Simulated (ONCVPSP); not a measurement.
Run report: Lr, pseudopotential generation (part 2 of 2)

Continued. System: lawrencium (Lr, Z = 103), core [Xe] 4f14 5d10 6s2, reference valence 5f14 6p6 7s2 7p1, valence charge 23. Method: ONCV potential, PBE, scalar-relativistic, made with ONCVPSP 4.0.1.

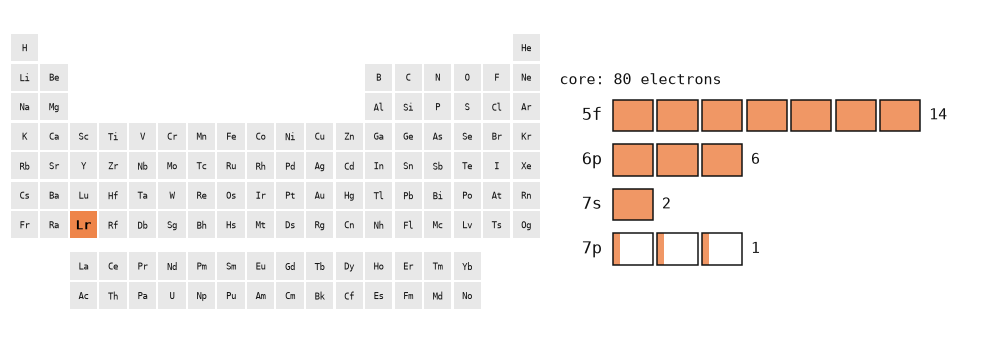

Left, the place of lawrencium in the periodic table; right, the valence shells of the reference configuration: a box for each of the 2l + 1 orbitals, shaded by the share of the shell that is filled, with the electron count at the right.

**Log (extracts), continued**
```
   -2.866051D-02   -1.508559D-02   -1.505573D-03   -6.662639D-04
   -1.508421D-02   -2.104335D-02   -4.753537D-03   -5.646634D-04
   -1.611523D-03   -5.273952D-03   -1.078975D-02   -1.252827D-03
   -7.307877D-04   -8.648449D-04   -2.631447D-03   -4.270668D-04

rms 2nd derivative error    3.575483E-03

Polynomial model core charge

d2excps - pseudofunction derivatives with core correction

   -1.848810D-02   -1.172310D-02   -1.365690D-03   -4.809748D-04
   -1.172173D-02   -1.840845D-02   -4.541022D-03   -4.744997D-04
   -1.470835D-03   -5.057456D-03   -1.053861D-02   -1.215114D-03
   -5.449933D-04   -7.723578D-04   -2.582929D-03   -4.103311D-04

rms 2nd derivative error    1.002490E-03

Pseudoatom total energy -190.746813

Diagnostic tests using Vanderbilt-Kleinman-Bylander pseudopotentials
  1 or more projectors used as specified by nproj input data

   l    rcore       rmatch      e in        delta e   norm test  slope test

   0   3.0536956   3.1464124  -0.2416031   0.0000249   1.0000525   1.0005241
   0   3.0536956   3.1464124   2.3583969   0.0003331   1.0001802   1.0001802

   1   2.6611674   2.7419662  -1.1888417   0.0000007   1.0001373   1.0001332
   1   2.6611674   2.7419662  -0.0697102   0.0000008   1.0000184   1.0000150

   2   3.0536956   3.1464124  -0.1084885  -0.0000001   1.0000360   1.0000374
   2   3.0536956   3.1464124   1.2915115   0.0000119   1.0001455   1.0001455
   2   3.0536956   3.1464124   2.6915115  -0.0000002   1.0002280   1.0002280

   3   1.1517412   1.1867105  -0.5264410  -0.0012535   1.0004807   0.9995433
   3   1.1517412   1.1867105   3.0735590  -0.0032817   1.0010795   1.0010795

 Testing for bound ghosts
   n   l    E NL Schr. Eq   E Basis Diag.   E Cutoff

       0                      -27.060233     13.44  WARNING - GHOST(-)
       0                       -4.152169     13.44  WARNING - GHOST(-)
   1   0       -0.241578       -0.241105     13.44

       1                      -11.202814     43.10  WARNING - GHOST(-)
   2   1       -1.188841       -1.188823     43.10
   3   1       -0.069709       -0.045641     43.10

       2                       -5.953103     36.92  WARNING - GHOST(-)
   3   2       -0.108489       -0.107670     36.92

   4   3       -0.527695       -0.524550    460.53

 Testing for highly-localized positive-energy ghosts
       l    <radius>/rc     E Basis Diag.   E Cutoff

       0        0.555440        3.053765     13.44  WARNING - GHOST(+)

Test configuration 0

   n   l     f        eae           eps        diff
   1   0  2.0000-5672.38750941
   2   0  2.0000-1109.92313423
   2   1  6.0000 -875.71015353
   3   0  2.0000 -289.94727686
   3   1  6.0000 -226.64762712
   3   2 10.0000 -181.88128770
   4   0  2.0000  -78.59012252
   4   1  6.0000  -58.06141515
   4   2 10.0000  -40.99720241
   4   3 14.0000  -24.07780618
   5   0  2.0000  -18.45855147
   5   1  6.0000  -11.82908382
   5   2 10.0000   -5.90201384
   6   0  2.0000   -2.70816680
   5   3 14.0000   -0.52644101   -0.52769453   -1.25D-03
   6   1  6.0000   -1.18884168   -1.18884097    7.05D-07
   7   0  2.0000   -0.24160307   -0.24157822    2.49D-05
   7   1  1.0000   -0.06971017   -0.06970941    7.65D-07

    Total energies and differences
      AE_ref= -3.75492102D+04  AE_tst= -3.75492102D+04  dif=  0.00D+00
      PS_ref= -1.90746813D+02  PS_tst= -1.90746813D+02  dif=  1.02D-12
      PSP excitation error= -1.02D-12

Test configuration 1

   n   l     f        eae           eps        diff
   1   0  2.0000-5672.58641184
   2   0  2.0000-1110.12178138
   2   1  6.0000 -875.90882042
   3   0  2.0000 -290.14566293
   3   1  6.0000 -226.84601072
   3   2 10.0000 -182.07967382
   4   0  2.0000  -78.78845316
   4   1  6.0000  -58.25974410
   4   2 10.0000  -41.19552645
   4   3 14.0000  -24.27611388
   5   0  2.0000  -18.65679554
   5   1  6.0000  -12.02734663
   5   2 10.0000   -6.10029935
   6   0  2.0000   -2.90618381
   5   3 14.0000   -0.72457703   -0.72628607   -1.71D-03
   6   1  6.0000   -1.38665438   -1.38663436    2.00D-05
   7   0  2.0000   -0.42159427   -0.42135998    2.34D-04

    Total energies and differences
      AE_ref= -3.75492102D+04  AE_tst= -3.75490682D+04  dif=  1.42D-01
      PS_ref= -1.90746813D+02  PS_tst= -1.90604793D+02  dif=  1.42D-01
      PSP excitation error= -9.92D-05

Test configuration 2

   n   l     f        eae           eps        diff
   1   0  2.0000-5672.90160375
   2   0  2.0000-1110.43569129
   2   1  6.0000 -876.22270992
   3   0  2.0000 -290.45856294
   3   1  6.0000 -227.15889048
   3   2 10.0000 -182.39257291
   4   0  2.0000  -79.10138685
   4   1  6.0000  -58.57267608
   4   2 10.0000  -41.50843688
   4   3 14.0000  -24.58893399
   5   0  2.0000  -18.96960566
   5   1  6.0000  -12.34027405
   5   2 10.0000   -6.41337416
   6   0  2.0000   -3.21968246
   5   3 14.0000   -1.03717700   -1.03710185    7.51D-05
   6   1  6.0000   -1.69676038   -1.69662499    1.35D-04
   7   0  1.0000   -0.67168707   -0.67228101   -5.94D-04

    Total energies and differences
      AE_ref= -3.75492102D+04  AE_tst= -3.75485237D+04  dif=  6.86D-01
      PS_ref= -1.90746813D+02  PS_tst= -1.90059857D+02  dif=  6.87D-01
      PSP excitation error= -5.02D-04

Test configuration 3

psatom: WARNING lschvkbb convergence error n,l,iter=   3   1   4
ea(ii),et,emin,emax -7.512034E-02 -8.263237E-02 -8.263237E-02 -8.263237E-02
run_config: WARNING for fully non-local PS atom, stg. 1
 WARNING no output for configuration 4

Test configuration 4

   n   l     f        eae           eps        diff
   1   0  2.0000-5672.36078898
   2   0  2.0000-1109.89438086
   2   1  6.0000 -875.68136455
   3   0  2.0000 -289.91901491
   3   1  6.0000 -226.61938411
   3   2 10.0000 -181.85286689
   4   0  2.0000  -78.56192521
   4   1  6.0000  -58.03317476
   4   2 10.0000  -40.96890667
   4   3 14.0000  -24.04958779
   5   0  2.0000  -18.43000051
   5   1  6.0000  -11.80026659
   5   2 10.0000   -5.87252909
   6   0  2.0000   -2.67656249
   5   3 14.0000   -0.49639037   -0.50050826   -4.12D-03
   6   1  6.0000   -1.16079520   -1.16331662   -2.52D-03
   7   0  1.0000   -0.23217639   -0.23208063    9.58D-05
   7   1  1.0000   -0.06832394   -0.06810039    2.24D-04
   6   2  1.0000   -0.09503197   -0.09636725   -1.34D-03

    Total energies and differences
      AE_ref= -3.75492102D+04  AE_tst= -3.75490751D+04  dif=  1.35D-01
      PS_ref= -1.90746813D+02  PS_tst= -1.90612329D+02  dif=  1.34D-01
      PSP excitation error=  5.60D-04
```

**Key numbers**

- outcome: generated, with a ghost state
- cutoffs needed: 93 Ha and 105 Ha (the cutoffs at which the residual kinetic energy of the hardest occupied pseudo-wave falls to 1 and 0.1 mHa per electron)
- ghost test: GHOST(-) flagged for s at -736.3 eV, s at -113.0 eV, p at -304.8 eV, d at -162.0 eV; GHOST(+) flagged for s at 83.1 eV
- configuration tests: 1 of 4 tests not solved
- rms error of d²Exc/dni dnj: 3.58 mHa without and 1.00 mHa with the model core
- largest excitation error among the tests solved: +15 meV (all-electron minus pseudo) for 5f14 6p6 6d1 7s1 7p1
- clearest signs, in the scattering phases, of states that the all-electron atom lacks: s near 3.1 Ha
- range over which the phases arctan(r R′/R) at the test radius agree within 0.05 rad (a looser test near the poles than one of phase shifts): s: between about -2.6 and 1.5 Ha; p: up to about 3.2 Ha; d: up to about 4.1 Ha; f: over the whole range computed
- hardware: 1 CPU thread, shared host
- wall time: 5.9 s

**Remarks**

The potential has a bound ghost state, so it can't be used as it stands. Warnings of the program, in the generation or the tests: wellstate: localized bound state found for n= 6 l= 2; psatom: WARNING lschvkbb convergence error n,l,iter= 3 1 4.
